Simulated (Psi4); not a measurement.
**Property calculation of SiHF₂**

The run: property calculation of SiHF₂, multiplicity 2. Method and program: TPSSh/cc-pV(T+d)Z, UKS, dispersion D3(BJ), ddCOSMO solvent methanol (Psi4 1.11).

The run did not end well. The geometry comes from this level: GFN2-xTB.

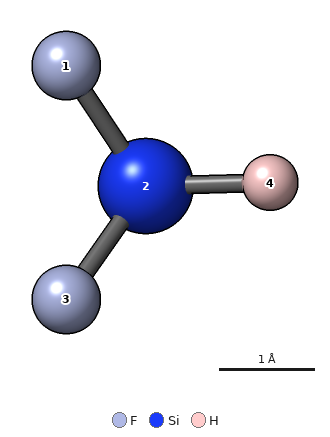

The structure as given in the input (ball-and-stick view, seen on its broad side; atoms are numbered from 1 in the order of the input).

Input file (calc.inp):
```
memory 1600 mb

molecule geom {
  0 2
  F      1.226950     0.652980    -0.410280
  Si    -0.028060    -0.342890    -0.301090
  F     -1.234200     0.716240    -0.252780
  H      0.035310    -1.026330     0.964150
  units angstrom
  symmetry c1
}

set {
  basis cc-pV(T+d)Z
  reference uks
  scf_type df
  maxiter 5
  ddx true
  ddx_model cosmo
  ddx_solvent methanol
  ddx_radii_set uff
}

result, w = energy("tpssh-d3bj", return_wfn=True)
oeprop(w, "ESP_AT_NUCLEI", "NO_OCCUPATIONS")
```

Hardware: 1 thread of Intel Xeon @ 2.50GHz (Skylake/Cascade Lake), 192 GiB of memory available, shared host.

Run as:
```bash
psi4 -i calc.inp -o calc.out -n 1
```

Output:
```
Psi4 1.11 release

  PCM or DDX continuum solvation does not make use of molecular symmetry: further calculations in C1 point group.

   => Loading Basis Set <=

    Name: CC-PV(T+D)Z
    Role: ORBITAL
    Keyword: BASIS

   => TPSSH-D3(BJ): Empirical Dispersion <=

        s6 =       1.000000
        s8 =       2.238200
        a1 =       0.452900
        a2 =       4.655000

         ---------------------------------------------------------
                                   SCF
                              UKS Reference
                        1 Threads,   1525 MiB Core
         ---------------------------------------------------------

  ==> Geometry <==

    Molecular point group: c1
    Full point group: C1

    Geometry (in Angstrom), charge = 0, multiplicity = 2:

       Center              X                  Y                   Z               Mass
    ------------   -----------------  -----------------  -----------------  -----------------
         F            1.240195208196     0.423280592315    -0.110959408819    18.998403162730
         SI          -0.014814791804    -0.572589407685    -0.001769408819    27.976926534650
         F           -1.220954791804     0.486540592315     0.046540591181    18.998403162730
         H            0.048555208196    -1.256029407685     1.263470591181     1.007825032230

  Running in c1 symmetry.

  Rotational constants: A =      0.83100  B =      0.28473  C =      0.21977 [cm^-1]
  Rotational constants: A =  24912.67574  B =   8536.13387  C =   6588.44187 [MHz]
  Nuclear repulsion =  109.410123050686877

  Charge       = 0
  Multiplicity = 2
  Electrons    = 33
  Nalpha       = 17
  Nbeta        = 16

  ==> Algorithm <==

  SCF Algorithm Type is DF.
  DIIS enabled.
  MOM disabled.
  Fractional occupation disabled.
  Guess Type is SAD.
  Energy threshold   = 1.00e-06
  Density threshold  = 1.00e-06
  Integral threshold = 1.00e-12

  ==> Primary Basis <==

  Basis Set: CC-PV(T+D)Z
    Blend: CC-PV(T+D)Z
    Number of shells: 39
    Number of basis functions: 113
    Number of Cartesian functions: 130
    Spherical Harmonics?: true
    Max angular momentum: 3

  ==> DFT Potential <==

   => LibXC <=

    Version 7.1.2

   => Composite Functional: TPSSH-D3BJ2B <=

    TPSSh-d3bj2b Hyb-GGA Exchange-Correlation Functional

    Deriv               =              1
    GGA                 =           TRUE
    Meta                =           TRUE

    Exchange Hybrid     =           TRUE
    MP2 Hybrid          =          FALSE

   => Exchange Functionals <=

    0.9000   Tao, Perdew, Staroverov & Scuseria

   => Exact (HF) Exchange <=

    0.1000               HF

   => Correlation Functionals <=

    1.0000   Tao, Perdew, Staroverov & Scuseria

   => LibXC Density Thresholds  <==

    XC_HYB_MGGA_XC_TPSSH:  1.00E-15

   => Molecular Quadrature <=

    Radial Scheme          =       TREUTLER
    Pruning Scheme         =           NONE
    Nuclear Scheme         =       TREUTLER

    Blocking Scheme        =         OCTREE
    BS radius alpha        =              1
    Pruning alpha          =              1
    Radial Points          =             75
    Spherical Points       =            302
    Total Points           =          87422
    Total Blocks           =            697
    Max Points             =            255
    Max Functions          =            113
    Weights Tolerance      =       1.00E-15

   => Loading Basis Set <=

    Name: (CC-PV(T+D)Z AUX)
    Role: JKFIT
    Keyword: DF_BASIS_SCF

  +----------------------------------------------------------------+
  |                                                                |
  |                        888      888 Y8b    d8Y                 |
  |                        888      888  Y8b  d8Y                  |
  |                        888      888   Y8888Y                   |
  |                    .d88888  .d88888    Y88Y                    |
  |                   d88  888 d88  888    d88b                    |
  |                   888  888 888  888   d8888b                   |
  |                   Y88b 888 Y88b 888  d8Y  Y8b                  |
  |                     Y88888   Y88888 d8Y    Y8b                 |
  |                                                                |
  |                              |
  |                         Version: 0.7.0                         |
  |                                                                |
  +----------------------------------------------------------------+
    enable_fmm              = True
    eta                     = 0.1
    fmm_local_lmax          = 6
    fmm_multipole_lmax      = 9
    incore                  = False
    jacobi_n_diis           = 20
    lmax                    = 9
    logfile                 =
    maxiter                 = 100
    n_lebedev               = 302
    n_proc                  = 1
    shift                   = -1.0
    solvent_kappa           = 0.0
    solvent_epsilon         = 32.613
    solvent_epsilon_optical = 1.758
    tol                     = 1e-08

    DDX numerical integration setup:

    dft_block_scheme     = ATOMIC
    dft_nuclear_scheme   = BECKE
    dft_pruning_scheme   = ROBUST
    dft_radial_points    = 35
    dft_radial_scheme    = BECKE
    dft_spherical_points = 110

    Cavity sphere setup (in Angstrom):

    Charge       X            Y            Z          Radius
    ------   ----------   ----------   ----------   ----------
      9.00     1.240195     0.423281    -0.110959     1.850200
     14.00    -0.014815    -0.572589    -0.001769     2.362250
      9.00    -1.220955     0.486541     0.046541     1.850200
      1.00     0.048555    -1.256029     1.263471     1.587300

    Cavity sphere setup (in Bohr):

    Charge       X            Y            Z          Radius
    ------   ----------   ----------   ----------   ----------
      9.00     2.343629     0.799884    -0.209683     3.496371
     14.00    -0.027996    -1.082037    -0.003344     4.464006
      9.00    -2.307270     0.919428     0.087949     3.496371
      1.00     0.091756    -2.373552     2.387613     2.999562

  ==> Integral Setup <==

  DFHelper Memory: AOs need 0.033 GiB; user supplied 0.541 GiB.
  SCF_SUBTYPE=INCORE selected. In-core MEM_DF algorithm will be used.
  Using in-core AOs.

  ==> MemDFJK: Density-Fitted J/K Matrices <==

    J tasked:                   Yes
    K tasked:                   Yes
    wK tasked:                   No
    Memory [MiB]:               553
    Algorithm:                 Core
    Schwarz Cutoff:           1E-12
    Mask sparsity (%):       0.8301
    Fitting Condition:        1E-10

   => Auxiliary Basis Set <=

  Basis Set: (CC-PV(T+D)Z AUX)
    Blend: CC-PVTZ-JKFIT
    Number of shells: 97
    Number of basis functions: 309
    Number of Cartesian functions: 372
    Spherical Harmonics?: true
    Max angular momentum: 4

  Cached 100.0% of DFT collocation blocks in 0.577 [GiB].

  Minimum eigenvalue in the overlap matrix is 2.9737259678E-03.
  Reciprocal condition number of the overlap matrix is 6.8478180956E-04.
    Using symmetric orthogonalization.

  ==> Pre-Iterations <==

  SCF Guess: Superposition of Atomic Densities via on-the-fly atomic UHF (no occupation information).

   -------------------------
    Irrep   Nso     Nmo
   -------------------------
     A        113     113
   -------------------------
    Total     113     113
   -------------------------

  ==> Iterations <==

                           Total Energy        Delta E     RMS |[F,P]|

   @DF-UKS iter SAD:  -489.49003086137861   -4.89490e+02   0.00000e+00
   @DF-UKS iter   1:  -489.86129110518328   -3.71260e-01   5.03628e-03 DIIS/ADIIS
   @DF-UKS iter   2:  -489.71472377682761    1.46567e-01   8.09472e-03 DIIS/ADIIS
   @DF-UKS iter   3:  -489.95112020861569   -2.36396e-01   7.17174e-04 DIIS/ADIIS
   @DF-UKS iter   4:  -489.95330449195120   -2.18428e-03   6.44508e-05 DIIS
   @DF-UKS iter   5:  -489.95332840392905   -2.39120e-05   1.89117e-05 DIIS

PsiException: Could not converge SCF iterations in 5 iterations.

  Failed to converge.

psi4.driver.p4util.exceptions.SCFConvergenceError: Could not converge SCF iterations in 5 iterations.

Printing out the relevant lines from the Psithon --> Python processed input file:
    core.set_global_option("MAXITER", 5)
    core.set_global_option("DDX", "true")
    core.set_global_option("DDX_MODEL", "cosmo")
    core.set_global_option("DDX_SOLVENT", "methanol")
    core.set_global_option("DDX_RADII_SET", "uff")
--> result, w = energy("tpssh-d3bj", return_wfn=True)
    oeprop(w, "ESP_AT_NUCLEI", "NO_OCCUPATIONS")

!-----------------------------------------------------!
!                                                     !
!  Could not converge SCF iterations in 5 iterations. !
!                                                     !
!-----------------------------------------------------!

    Psi4 run time: 0:00:18.86
```

Outcome:

| quantity | value |
| --- | --- |
| outcome | not converged |
| wall time | 21 s |
| peak memory | 0.94 GiB |

Some settings of this run were drawn to be unusual or wrong (maxiter set to 5). The run did not converge: “Could not converge SCF iterations in 5 iterations.” Its last values are not results.
